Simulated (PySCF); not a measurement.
C$_{4}$H$_{12}$OSi$_{2}$ (SMILES [SiH3]C[SiH2]C1COC1)

```xyz
19

Si    2.6080    0.9163   -0.4092
C     1.8310   -0.6239    0.3917
Si    0.1817   -1.2183   -0.3370
C    -1.0742    0.2026   -0.2652
C    -2.5413   -0.1720   -0.5037
O    -2.8919    0.1766    0.8351
C    -1.5649    0.6119    1.1292
H     1.7585    2.0866   -0.1738
H     2.7663    0.7037   -1.8489
H     3.9244    1.1608    0.1885
H     1.7001   -0.4289    1.4569
H     2.5423   -1.4462    0.3247
H     0.3275   -1.6195   -1.7426
H    -0.3351   -2.3576    0.4348
H    -0.7535    1.0533   -0.8661
H    -2.7419   -1.2274   -0.7115
H    -3.0762    0.4444   -1.2343
H    -1.1406    0.0624    1.9754
H    -1.5298    1.6846    1.3484
```

Geometry: GFN2-xTB.

Theory: PBE0/pcSseg-1, SCF density, gas phase, non-relativistic (PySCF 2.14.0).

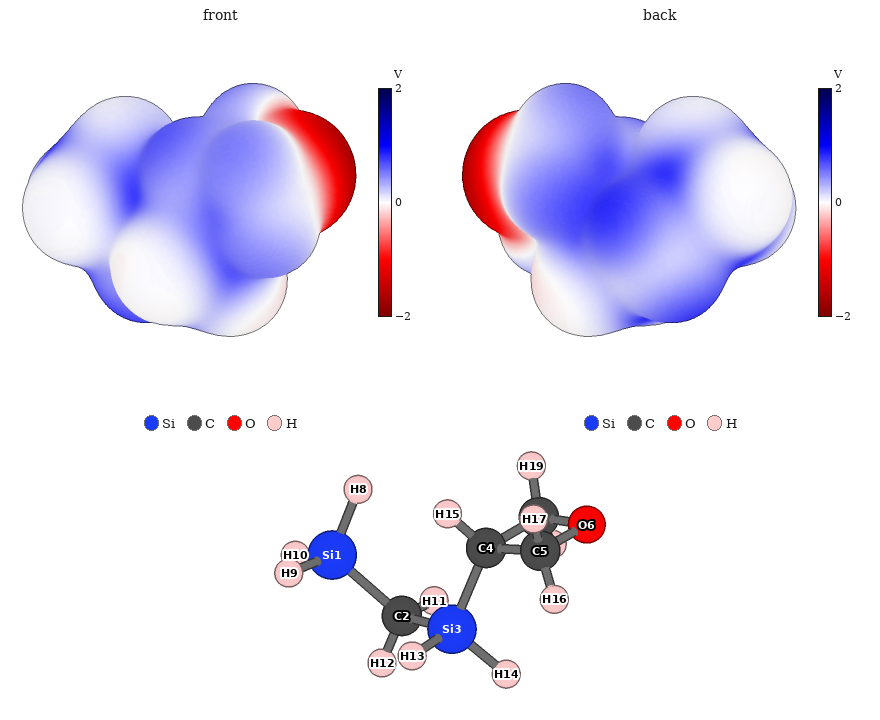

Figure 1. The molecular electrostatic potential painted on the density surface at 0.001 e/bohr³, seen from the front and from behind; the colour scale runs from red (negative) to blue (positive). The bare structure is drawn below in the same view.

Describe the electrostatic potential map.

The most negative region (about −1.6 V) lies over O6, the most positive (about +0.8 V) over Si1, Si3, H11 and H12. O6 is a likely acceptor of a hydrogen bond.

How polar is the molecule by this calculation?

Its dipole moment is 1.80 D.

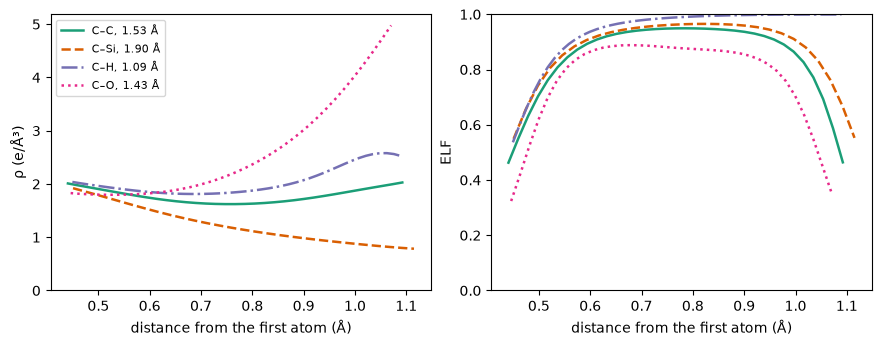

Figure 2. Electron density and ELF along straight lines between neighbouring atoms. The curves leave out the atomic cores.

Compare the contacts.

C–C (1.53 Å): the density is about 1.6 e/Å³ at the midpoint; the ELF peaks at about 0.95 between the atoms (a shared electron pair).
C–Si (1.90 Å): the density is about 0.93 e/Å³ at the midpoint; the ELF peaks at about 0.95 between the atoms (a covalent bond).
C–H (1.09 Å): ρ is about 1.9 e/Å³ halfway; the ELF climbs to about 1 towards the hydrogen, as it does in any bond to H (an ordinary covalent bond to hydrogen).
C–O (1.43 Å): the density is about 2 e/Å³ at the midpoint, with its minimum of 1.8 e/Å³ about 0.5 Å from C; the ELF peaks at about 0.90 between the atoms: a shared but strongly polarised pair.

Timing: the PBE0/pcSseg-1 NMR shielding run behind this (19 atoms in its input) needed 64 s (wall time) on one thread of Arm Neoverse N1, with a peak memory of 0.86 GiB. The host was shared with other jobs.
